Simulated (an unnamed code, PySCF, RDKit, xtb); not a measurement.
# C3H7Ge+: from the formula to a structure, part 3 of 3

Only the formula C3H7Ge+ is given (charge +1). Aim: find the structure of lowest free energy at 298.15 K, then its properties.

xtb, the unnamed code and PySCF; isolated molecules. The steps go on from the part before.

### Step 14. Density, orbitals and dipole (PBE0/def2-TZVPD)

File input.yaml:

```yaml
crystal:
  periodic: [false, false, false]
  atoms:
    - symbol: C
      position_ang: [-2.296884, -0.438245, -0.799693]
    - symbol: C
      position_ang: [-1.000579, 0.393599, -0.753664]
    - symbol: C
      position_ang: [-0.053445, 0.068876, 0.397979]
    - symbol: Ge
      position_ang: [-3.257444, 1.199427, -0.375309]
    - symbol: H
      position_ang: [-2.359469, -1.237352, -0.043718]
    - symbol: H
      position_ang: [-2.547147, -0.858765, -1.787605]
    - symbol: H
      position_ang: [-1.235845, 1.530196, -0.650964]
    - symbol: H
      position_ang: [-0.510276, 0.404497, -1.740144]
    - symbol: H
      position_ang: [0.809992, 0.748351, 0.407974]
    - symbol: H
      position_ang: [-0.556538, 0.133286, 1.375841]
    - symbol: H
      position_ang: [0.313145, -0.962515, 0.279330]
basis:
  gaussian:
    orbitals: def2-TZVPD
total_charge: 1
hamiltonian:
  xc: {name: PBE0}
output: {forces: true, orbitals: {seedname: orbitals}}
```

Run with:

```console
dft run input.yaml --threads 2 --pin off --max-ram 4350MiB --events-out events.jsonl --progress --plain --runs-dir runs
```

Standard output (excerpt; [...] marks lines left out):

```text
Warning: RAYON_NUM_THREADS=2 ignored (pool sized by the plan → 2); use --threads N
Functional definition: PBE0
  name "PBE0"
[...]
1305 factors; their error is unknown
[...]
mean field -59725.23504087 eV, -2194.8619045336 hartree, gradient 3.6e-5 eV, S^2 0.000000; 0 other end points of the search recorded, 0 dependent functions left out
[...]
reference -59725.23507126 eV, -2194.8619056506 hartree; 28, 28 occupied and 200, 200 virtual orbitals, 1305 factors
[...]
Atom 6 at    -1.235845     1.530196    -0.650964 Å, force     0.011883    -0.100760     0.019666 eV/Å
Atom 7 at    -0.510276     0.404497    -1.740144 Å, force    -0.149076    -0.002864     0.271443 eV/Å
Atom 8 at     0.809992     0.748351     0.407974 Å, force    -0.247933    -0.176932    -0.009608 eV/Å
Atom 9 at    -0.556538     0.133286     1.375841 Å, force     0.134494    -0.017666    -0.254925 eV/Å
Atom 10 at     0.313145    -0.962515     0.279330 Å, force    -0.109141     0.274112     0.022843 eV/Å
Dipole moment:    -0.113897    -0.033423    -0.100119 e Å
```

It took 8.4 s on 2 threads of Arm Neoverse V1, shared host; peak memory 0.63 GiB.

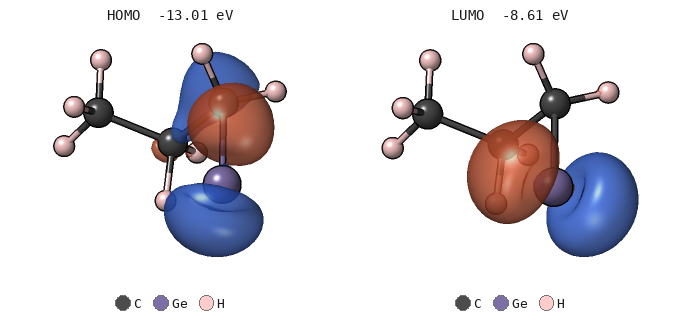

Frontier orbitals of this run, surfaces at ±0.2 Å^-3/2.

### Step 15. Frequencies after a tight-binding relaxation (GFN2-xTB)

File start.xyz:

```xyz
11
c843ar
C     -2.296884    -0.438245    -0.799693
C     -1.000579     0.393599    -0.753664
C     -0.053445     0.068876     0.397979
Ge    -3.257444     1.199427    -0.375309
H     -2.359469    -1.237352    -0.043718
H     -2.547147    -0.858765    -1.787605
H     -1.235845     1.530196    -0.650964
H     -0.510276     0.404497    -1.740144
H      0.809992     0.748351     0.407974
H     -0.556538     0.133286     1.375841
H      0.313145    -0.962515     0.279330
```

Run with:

```console
xtb start.xyz --gfn 2 --ohess tight --chrg 1
```

Standard output (excerpt; [...] marks lines left out):

```text
[...]
         ::                     SUMMARY                     ::
         :::::::::::::::::::::::::::::::::::::::::::::::::::::
         :: total energy             -11.468904833552 Eh    ::
         :: gradient norm              0.000239557023 Eh/a0 ::
         :: HOMO-LUMO gap              2.291303567931 eV    ::
         ::.................................................::
         :: SCC energy               -11.611319779813 Eh    ::
         :: -> isotropic ES            0.070767263422 Eh    ::
         :: -> anisotropic ES         -0.013414420680 Eh    ::
         :: -> anisotropic XC          0.006347120855 Eh    ::
         :: -> dispersion             -0.005277150340 Eh    ::
         :: repulsion energy           0.142414946261 Eh    ::
         :: add. restraining           0.000000000000 Eh    ::
         :: total charge               1.000000000000 e     ::
         :::::::::::::::::::::::::::::::::::::::::::::::::::::
[...]
          | TOTAL ENERGY              -11.468904833551 Eh   |
          | TOTAL ENTHALPY            -11.373765051624 Eh   |
          | TOTAL FREE ENERGY         -11.410388007089 Eh   |
          | GRADIENT NORM               0.000239559482 Eh/α |
[...]
```

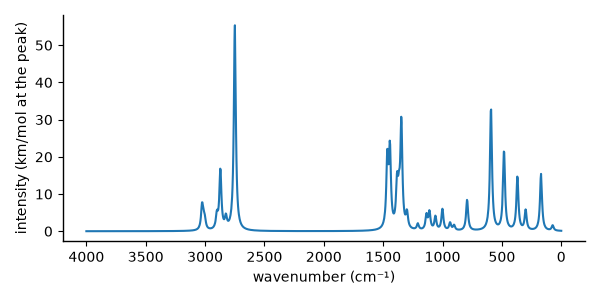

Harmonic infrared spectrum, unscaled, lines broadened by 10 cm⁻¹.

### Step 16. Electronic excitations (TD-B3LYP/def2-SVPD)

An in-house driver calls PySCF's response routines at TD-B3LYP/def2-SVPD; it has no typed input.

Standard output:

```text
coarse grid: 40264 points
cycle   1  E = -2194.8572381359  dE = -2.103e-01  |g| = 5.887e-01  |ddm| = 4.231e+00
cycle   2  E = -2194.7290058357  dE =  1.282e-01  |g| = 9.171e-01  |ddm| = 2.328e+00
cycle   3  E = -2194.9351179978  dE = -2.061e-01  |g| = 1.133e-01  |ddm| = 1.364e+00
cycle   4  E = -2194.9383359227  dE = -3.218e-03  |g| = 4.114e-02  |ddm| = 2.149e-01
cycle   5  E = -2194.9387303918  dE = -3.945e-04  |g| = 5.572e-03  |ddm| = 4.766e-02
cycle   6  E = -2194.9387383142  dE = -7.922e-06  |g| = 2.020e-03  |ddm| = 1.236e-02
final grid: 84272 points
cycle   7  E = -2194.9386866856  dE =  2.784e-07  |g| = 2.378e-03  |ddm| = 8.257e-03
cycle   8  E = -2194.9386860048  dE =  6.808e-07  |g| = 2.896e-03  |ddm| = 7.074e-03
cycle   9  E = -2194.9386880377  dE = -2.033e-06  |g| = 1.298e-04  |ddm| = 3.815e-03
cycle  10  E = -2194.9386880416  dE = -3.868e-09  |g| = 2.488e-05  |ddm| = 1.908e-04
cycle  11  E = -2194.9386880417  dE = -1.655e-10  |g| = 6.912e-06  |ddm| = 4.170e-05
converged SCF energy = -2194.9386880417

Static polarisability (au): isotropic 59.737, principal 49.125 54.690 75.396

Singlet excitations
state   eV       nm        f      main configurations
  1   2.7584    449.5   0.00545   H->L 0.99
  2   4.0645    305.0   0.00730   H->L+1 0.99
  3   4.6253    268.1   0.00447   H-1->L 0.98
  4   4.9952    248.2   0.00259   H-2->L 0.96
  5   5.2179    237.6   0.00485   H-3->L 0.97
  6   5.8735    211.1   0.04088   H-1->L+1 0.84, H-3->L+1 0.14
  7   6.0900    203.6   0.00239   H-2->L+1 0.92
  8   6.3309    195.8   0.07973   H-3->L+1 0.76, H-1->L+1 0.12

Triplet excitations (Tamm-Dancoff, eV): 2.0883 3.2303 4.3345
```

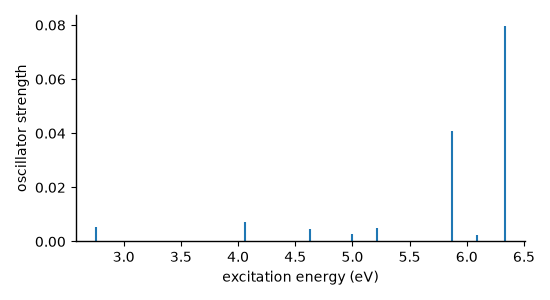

Vertical excitations as sticks.

The roots found:

| excited state | energy (eV) | strength |
| --- | --- | --- |
| 1 | 2.758 | 0.0054 |
| 2 | 4.064 | 0.0073 |
| 3 | 4.625 | 0.0045 |
| 4 | 4.995 | 0.0026 |
| 5 | 5.218 | 0.0049 |
| 6 | 5.873 | 0.0409 |
| 7 | 6.090 | 0.0024 |
| 8 | 6.331 | 0.0797 |

### Step 17. NMR shieldings (GIAO PBE0/pcSseg-1)

An in-house driver calls PySCF's response routines at GIAO PBE0/pcSseg-1; it has no typed input.

Standard output:

```text
coarse grid: 40264 points
cycle   1  E = -2194.4831504859  dE = -2.374e-01  |g| = 9.237e-01  |ddm| = 2.864e+00
cycle   2  E = -2194.3979107878  dE =  8.524e-02  |g| = 1.073e+00  |ddm| = 1.646e+00
cycle   3  E = -2194.5715545528  dE = -1.736e-01  |g| = 1.579e-01  |ddm| = 9.518e-01
cycle   4  E = -2194.5778160068  dE = -6.261e-03  |g| = 6.412e-02  |ddm| = 1.942e-01
cycle   5  E = -2194.5787419570  dE = -9.260e-04  |g| = 4.186e-03  |ddm| = 4.756e-02
cycle   6  E = -2194.5787456470  dE = -3.690e-06  |g| = 2.369e-03  |ddm| = 5.189e-03
final grid: 84272 points
cycle   7  E = -2194.5787138955  dE =  1.590e-07  |g| = 2.550e-03  |ddm| = 4.005e-03
cycle   8  E = -2194.5787135044  dE =  3.911e-07  |g| = 2.827e-03  |ddm| = 3.891e-03
cycle   9  E = -2194.5787154212  dE = -1.917e-06  |g| = 1.219e-04  |ddm| = 2.080e-03
cycle  10  E = -2194.5787154234  dE = -2.198e-09  |g| = 2.159e-05  |ddm| = 8.703e-05
cycle  11  E = -2194.5787154235  dE = -1.082e-10  |g| = 5.719e-06  |ddm| = 2.848e-05
converged SCF energy = -2194.5787154235

GIAO shielding tensors (ppm)
atom      isotropic    diamagn.    paramagn.     s11        s22        s33       span
  0 C      121.374     251.566    -130.191     41.302    142.358    180.462    139.160
  1 C      180.578     251.078     -70.500    123.509    164.402    253.823    130.314
  2 C      165.954     248.557     -82.603    150.924    158.018    188.921     37.997
  3 Ge     218.057    2753.285   -2535.227  -2523.447    949.664   2227.956   4751.403
  4 H       29.309      27.473       1.836     23.957     28.490     35.479     11.522
  5 H       29.138      26.174       2.964     23.073     27.206     37.136     14.063
  6 H       26.615      29.351      -2.736     20.821     26.408     32.618     11.797
  7 H       28.217      29.862      -1.645     21.901     24.145     38.605     16.703
  8 H       28.641      29.594      -0.953     23.852     26.208     35.863     12.011
  9 H       30.577      30.264       0.312     25.896     27.912     37.923     12.028
 10 H       29.030      30.208      -1.178     24.380     26.615     36.095     11.715
```

Isotropic shieldings (absolute, not shifts):

| atoms | shielding (ppm) |
| --- | --- |
| C1 | 121.4 |
| C2 | 180.6 |
| C3 | 166.0 |
| Ge4 | 218.1 |
| H5 | 29.31 |
| H6 | 29.14 |
| H7 | 26.62 |
| H8 | 28.22 |
| H9 | 28.64 |
| H10 | 30.58 |
| H11 | 29.03 |

### Step 18. One electron fewer at the same geometry (PBE0/def2-TZVPD)

File input.yaml:

```yaml
crystal:
  periodic: [false, false, false]
  atoms:
    - {symbol: C, position_ang: [-2.296884, -0.438245, -0.799693]}
    - {symbol: C, position_ang: [-1.000579, 0.393599, -0.753664]}
    - {symbol: C, position_ang: [-0.053445, 0.068876, 0.397979]}
    - {symbol: Ge, position_ang: [-3.257444, 1.199427, -0.375309]}
    - {symbol: H, position_ang: [-2.359469, -1.237352, -0.043718]}
    - {symbol: H, position_ang: [-2.547147, -0.858765, -1.787605]}
    - {symbol: H, position_ang: [-1.235845, 1.530196, -0.650964]}
    - {symbol: H, position_ang: [-0.510276, 0.404497, -1.740144]}
    - {symbol: H, position_ang: [0.809992, 0.748351, 0.407974]}
    - {symbol: H, position_ang: [-0.556538, 0.133286, 1.375841]}
    - {symbol: H, position_ang: [0.313145, -0.962515, 0.279330]}
basis:
  gaussian:
    orbitals: def2-TZVPD
total_charge: 2
magnetization:
  spin_polarized: true
  initial_magnetization: 1
hamiltonian:
  xc: pbe0
```

Run with:

```console
dft run input.yaml --threads 2 --pin off --max-ram 4350MiB --events-out events.jsonl --progress --plain --runs-dir runs
```

Standard output (excerpt; [...] marks lines left out):

```text
Warning: RAYON_NUM_THREADS=2 ignored (pool sized by the plan → 2); use --threads N
[... 2 set-up lines as earlier in the session ...]
[...]
1305 factors; their error is unknown
[...]
mean field -59710.09211818 eV, -2194.3054123890 hartree, gradient 2.8e-5 eV, S^2 0.757505; 0 other end points of the search recorded, 0 dependent functions left out
reference -59710.09214904 eV, -2194.3054135231 hartree; 28, 27 occupied and 200, 201 virtual orbitals, 1305 factors
Total energy: -59710.09214904 eV, -2194.3054135231 hartree
```

Run time: 14 s. Hardware: 2 threads of Arm Neoverse V1, shared host; peak memory 0.76 GiB.

Difference from the parent: 15.14 eV.

### Step 19. One electron more at the same geometry (PBE0/def2-TZVPD)

input.yaml, as its differences from that of step 18:

```diff
@@ -1 +1,3 @@
+basis:
+  gaussian: {orbitals: def2-TZVPD}
 crystal:
@@ -14,10 +16,4 @@
     - {symbol: H, position_ang: [0.313145, -0.962515, 0.279330]}
-basis:
-  gaussian:
-    orbitals: def2-TZVPD
-total_charge: 2
-magnetization:
-  spin_polarized: true
-  initial_magnetization: 1
-hamiltonian:
-  xc: pbe0
+magnetization: {spin_polarized: true, initial_magnetization: 1}
+hamiltonian: {xc: {name: PBE0}}
+scf: {lower_state_search: off}
```

Run with:

```console
dft run input.yaml --threads 2 --pin off --max-ram 4350MiB --events-out events.jsonl --progress --plain --runs-dir runs
```

Standard output (excerpt; [...] marks lines left out):

```text
Warning: RAYON_NUM_THREADS=2 ignored (pool sized by the plan → 2); use --threads N
[... 2 set-up lines as earlier in the session ...]
[...]
1305 factors; their error is unknown
[...]
mean field -59731.85845033 eV, -2195.1053103416 hartree, gradient 8.6e-6 eV, S^2 0.755335; 0 other end points of the search recorded, 0 dependent functions left out
reference -59731.85848841 eV, -2195.1053117413 hartree; 29, 28 occupied and 199, 200 virtual orbitals, 1305 factors
Total energy: -59731.85848841 eV, -2195.1053117413 hartree
Checks for a lower state left out: stability, starts, cluster_reference, orbital_swaps, neighbouring_geometries, increment
```

It took 8.7 s on 2 threads of Arm Neoverse V1, shared host; peak memory 0.7 GiB.

Parent less the species with the added electron: 6.62 eV.

### Step 20. The triplet at the same geometry (PBE0/def2-TZVPD)

input.yaml, as its differences from that of step 19:

```diff
@@ -1,3 +1 @@
-basis:
-  gaussian: {orbitals: def2-TZVPD}
 crystal:
@@ -16,4 +14,6 @@
     - {symbol: H, position_ang: [0.313145, -0.962515, 0.279330]}
-magnetization: {spin_polarized: true, initial_magnetization: 1}
+basis:
+  gaussian: {orbitals: def2-TZVPD}
+total_charge: 1
+magnetization: {spin_polarized: true, initial_magnetization: 2}
 hamiltonian: {xc: {name: PBE0}}
-scf: {lower_state_search: off}
```

Run with:

```console
dft run input.yaml --threads 2 --pin off --max-ram 4350MiB --events-out events.jsonl --progress --plain --runs-dir runs
```

Standard output (excerpt; [...] marks lines left out):

```text
Warning: RAYON_NUM_THREADS=2 ignored (pool sized by the plan → 2); use --threads N
[... 2 set-up lines as earlier in the session ...]
[...]
1305 factors; their error is unknown
[...]
mean field -59723.12537659 eV, -2194.7843758013 hartree, gradient 5.2e-5 eV, S^2 2.007949; 2 other end points of the search recorded, 0 dependent functions left out
reference -59723.12540686 eV, -2194.7843769139 hartree; 29, 27 occupied and 199, 201 virtual orbitals, 1305 factors
Total energy: -59723.12540686 eV, -2194.7843769139 hartree
```

Wall time 14 s (2 threads of Arm Neoverse V1, shared host); peak memory 0.77 GiB.

It lies 2.11 eV above the singlet.

### Step 21. What came out

This closing draws on all 3 parts.

| quantity | value |
| --- | --- |
| lowest structure found | [CH3][CH2][CH2][Ge] ‡, singlet, C1 |
| next finalist | [CH2][CH2].[CH3][Ge] ‡, singlet, 0.9 kcal/mol higher in G |
| share at equilibrium, among the finalists | 64.0 % |
| funnel | 77 starts, 43 minima at GFN2-xTB, 11 screening runs, 4 rescued, 6 relaxed, 4 ranked |
| harmonic wavenumbers, lowest and highest (B3LYP-D3(BJ)/def2-SVP) | 68 and 3154 cm⁻¹ |
| rotational constants, same geometry | 0.402, 0.08116, 0.07458 cm⁻¹ |
| HOMO energy (PBE0/def2-TZVPD) | -13.01 eV |
| LUMO energy (PBE0/def2-TZVPD) | -8.61 eV |
| HOMO–LUMO gap (PBE0/def2-TZVPD) | 4.40 eV |
| lowest excitation (TD-B3LYP/def2-SVPD) | 2.76 eV (f = 0.005) |
| strongest of the states computed, same level | 6.33 eV (f = 0.080) |
| lowest triplet excitation, same level, Tamm-Dancoff | 2.09 eV |
| vertical ionisation energy | 15.14 eV |
| vertical recombination energy (electron added) | 6.62 eV |
| vertical triplet less singlet | +2.11 eV |

The lowest structure found is `[CH3][CH2][CH2][Ge]` ‡. Its margin of 0.9 kcal/mol is inside the likely error of CCSD(T)/def2-SVP + MP2/def2-TZVPP - MP2/def2-SVP with harmonic terms (about 1.5 kcal/mol), so the order of the first two is not settled. r2SCAN-D4/def2-SVP, B3LYP-D3(BJ)/def2-SVP, HF/def2-SVP and MP2/def2-SVP already put its bonding pattern lowest among the structures in one piece. One minimum inside the window was never screened. Lowest found is not proven lowest: the search is finite, and each finalist counts with one conformer. Patterns outside the rules of the enumeration were met only by chance.

‡ marks the bonded skeleton alone, with all bonds drawn single: no Lewis structure was assigned that passes a check against the bond lengths.
